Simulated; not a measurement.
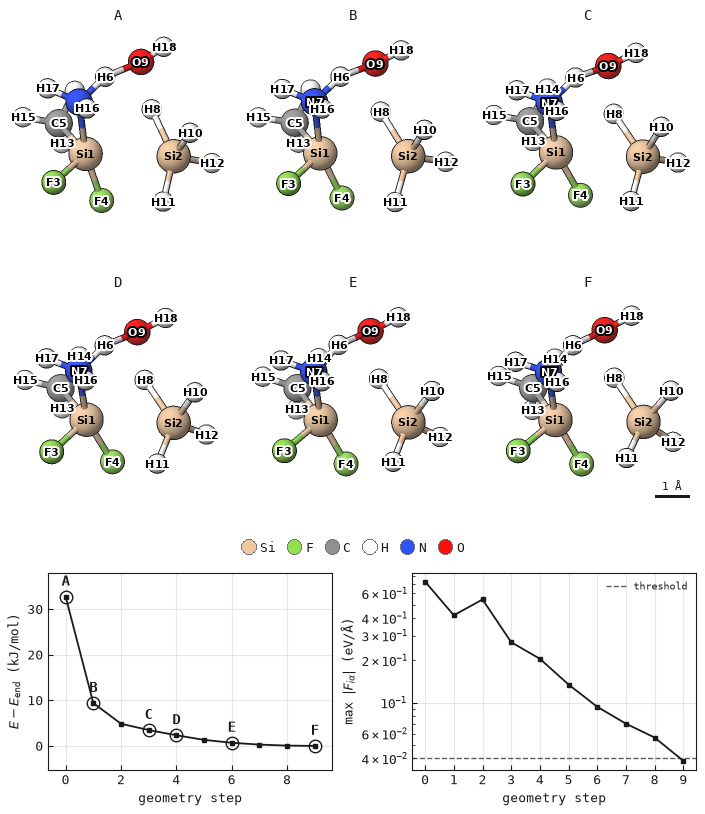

Frames of a constrained relaxation of CH11F2NOSi2, marked on the history of the run. Style: ball-and-stick. Shown at a tilt.

The reaction that was planned forms Si1–N7, H6–O9, Si2–H8 and breaks Si1–Si2, H6–N7, H8–O9 (atoms numbered from 1 in input order).

Method: RKS PBE0-D4/def2-SVP.

The input:
```yaml
crystal:
  periodic: [false, false, false]
  atoms:
    - {symbol: Si, position_ang: [-1.051100, 0.146000, -0.331100]}
    - {symbol: Si, position_ang: [1.198300, -0.096100, -1.810400]}
    - {symbol: F, position_ang: [-2.201500, -0.900100, -0.792800]}
    - {symbol: F, position_ang: [-1.413600, 1.152800, -1.581200]}
    - {symbol: C, position_ang: [-1.388000, 1.313100, 1.117000]}
    - {symbol: H, position_ang: [0.671100, -0.773300, 1.169600]}
    - {symbol: N, position_ang: [-0.331100, -1.241800, 0.824100]}
    - {symbol: H, position_ang: [1.294100, 0.310600, -0.170000]}
    - {symbol: O, position_ang: [1.739400, 0.082800, 1.174400]}
    - {symbol: H, position_ang: [2.068400, -1.289100, -1.702100]}
    - {symbol: H, position_ang: [0.292400, -0.470100, -2.897100]}
    - {symbol: H, position_ang: [1.987100, 1.014000, -2.350900]}
    - {symbol: H, position_ang: [-1.687800, 2.290700, 0.759000]}
    - {symbol: H, position_ang: [-0.505100, 1.437100, 1.732900]}
    - {symbol: H, position_ang: [-2.184600, 0.937300, 1.751700]}
    - {symbol: H, position_ang: [-0.151100, -2.124300, 0.357000]}
    - {symbol: H, position_ang: [-0.921600, -1.428300, 1.628200]}
    - {symbol: H, position_ang: [2.584800, -0.361400, 1.121800]}
basis:
  gaussian: {orbitals: def2-SVP}
hamiltonian: {xc: pbe0, dispersion: d4}
relax: {f_tol: 0.04, max_steps: 150, escape_saddle: false, constraints: [{distance: [0, 6]}, {distance: [5, 8]}, {distance: [1, 7]}, {distance: [0, 1]}, {distance: [5, 6]}, {distance: [7, 8]}]}
```

Command:
```bash
dft run in.yaml --threads 4 --pin off --events-out ev --progress --plain --max-ram 63488MiB --backend cuda --devices 0, --max-vram 37GiB
```

Describe the path.

The atom that moves furthest after the best rigid fit is H10 (0.55 Å). By element the largest moves are H 0.55 Å, F 0.32 Å, O 0.19 Å, N 0.15 Å, C 0.15 Å, Si 0.04 Å. Near-neighbour distances that change, for instance: Si1–H8 2.356 → 2.143 Å, Si1–C5 1.890 → 1.849 Å, Si2–H11 1.463 → 1.501 Å, Si2–H12 1.465 → 1.488 Å. Bond angles that change, for instance: H8–Si2–H11 144.7° → 127.8°, F4–Si1–N7 165.9° → 153.9°, H8–Si2–H12 98.3° → 109.8°. The energy falls by 32.8 kJ/mol in 9 geometry steps. Largest force component left free by the constraints: 0.73 eV/Å at the start, 0.038 eV/Å at the end. The run took about 12 s of wall time on a shared GPU. From step 0 to 1: H8 moves most (0.19 Å), energy −23.3 kJ/mol. From step 1 to 3: H atoms move most (0.19 Å), energy −5.93 kJ/mol. From step 3 to 4: H11 moves most (0.20 Å), energy −1.14 kJ/mol. From step 4 to 6: H14 moves most (0.15 Å), energy −1.65 kJ/mol. From step 6 to 9: H10 moves most (0.16 Å), energy −0.69 kJ/mol.

```csv
step,"E − E(0), kJ/mol","largest force component, eV/Å"
0,0.00,0.7279
1,-23.34,0.4195
2,-27.89,0.5438
3,-29.27,0.2696
4,-30.41,0.2053
5,-31.42,0.1345
6,-32.06,0.0934
7,-32.46,0.0707
8,-32.68,0.0564
9,-32.76,0.0384
```

Hardware: one NVIDIA H100 GPU, with 4 threads of AMD EPYC 7R13. The host and GPU were shared, and the program was a development build.
